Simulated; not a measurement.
# BiSBr, BiSeBr and BiTeBr: how the bands change down the column

BiSBr, BiSeBr and BiTeBr in single layers of one structure, each calculated with the PBE functional. They differ in one element alone, S, Se and Te, which stand in one column of the periodic table. Each panel has its zero at its own valence-band top.

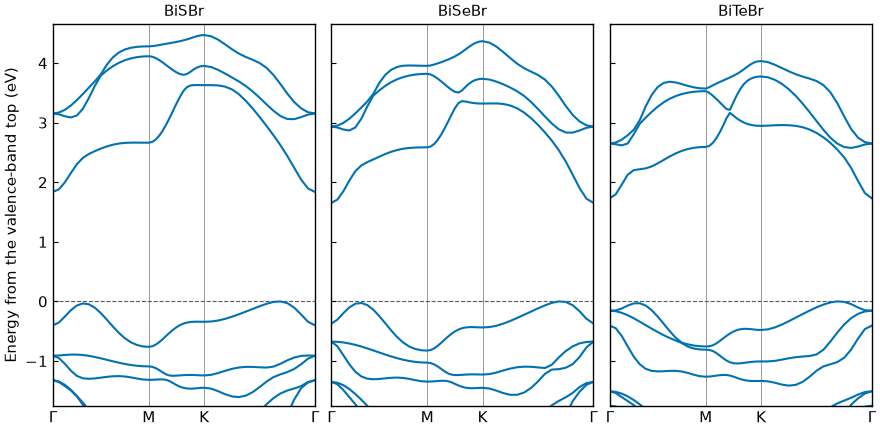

```
compound  a (Å)  gap on the path (eV)      kind                                     valence top  conduction bottom
   BiSBr   4.05                  1.84  indirect  between Γ and K (about 31 % of the way from Γ)                  Γ
  BiSeBr   4.12                  1.65  indirect  between Γ and K (about 31 % of the way from Γ)                  Γ
  BiTeBr   4.27                  1.73  indirect  between Γ and K (about 31 % of the way from Γ)                  Γ
```

The gap doesn't follow the column: BiSBr has 1.84 eV, BiSeBr has 1.65 eV and BiTeBr has 1.73 eV. All three gaps are indirect on this path. Spin–orbit coupling is left out, which matters most for the heaviest of them.

Run times and hardware (SCF, bands and DOS, PBE-D3(BJ), 3 atoms, k-mesh 12×12×1, cutoff 420 eV), on shared hosts:

| formula | hardware | wall time |
| --- | --- | --- |
| BiSBr | 2 threads of Intel Xeon Platinum 8259CL at 2.50GHz (Skylake/Cascade Lake) | 10 s |
| BiSeBr | 2 threads of Intel Xeon Platinum 8259CL at 2.50GHz (Skylake/Cascade Lake) | 14 s |
| BiTeBr | 2 threads of Arm Neoverse V2 | 14 s |
